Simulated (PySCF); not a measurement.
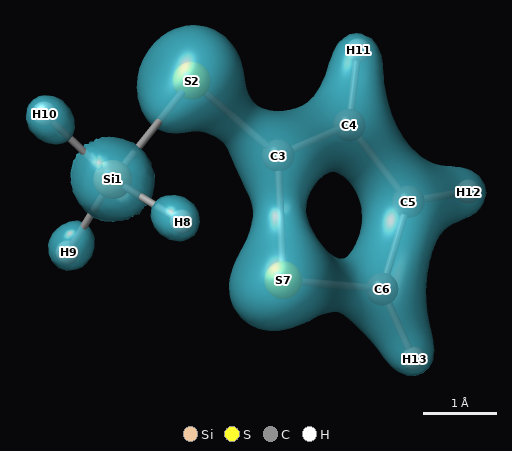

*C4H6S2Si. Isosurface of the electron density at 1 e/Å³ (cyan), seen at an oblique angle.*

Geometry: GFN2-xTB.

Method: PBE0/def2-SVPD, SCF density, gas phase (PySCF).

```xyz
13

Si    2.6595    1.0283   -0.0846
S     1.4283   -0.2771    1.1141
C    -0.0722   -0.3296    0.2190
C    -1.2016   -0.9808    0.6178
C    -2.2592   -0.8576   -0.3092
C    -1.9282   -0.1195   -1.3968
S    -0.3019    0.4478   -1.3181
H     1.9792    2.3135   -0.1767
H     2.8372    0.4038   -1.3892
H     3.8707    1.0629    0.7154
H    -1.2625   -1.5244    1.5423
H    -3.2276   -1.3023   -0.1647
H    -2.5263    0.1355   -2.2483
```

> What does this surface tell about the bonding?

At this value the surface falls into five separate pieces. It bridges the sampled C–C (1.36 Å), C–S (1.72 Å) and C–H (1.07 Å) contacts, where the density stays above the isovalue. It is pinched off along the sampled Si–S (2.16 Å) contacts. On the grid the lowest density along these lines, outside the cores, is 2.2 e/Å³ (C–C, 1.36 Å), 1.4 e/Å³ (C–S, 1.72 Å), 0.61 e/Å³ (Si–S, 2.16 Å) and 1.9 e/Å³ (C–H, 1.07 Å).

The TDDFT PBE0/def2-SVPD run behind this (13 atoms in its input) took 34 s of wall time on one thread of Arm Neoverse V2, with a peak memory of 0.85 GiB. The host was shared, so the time is rough.
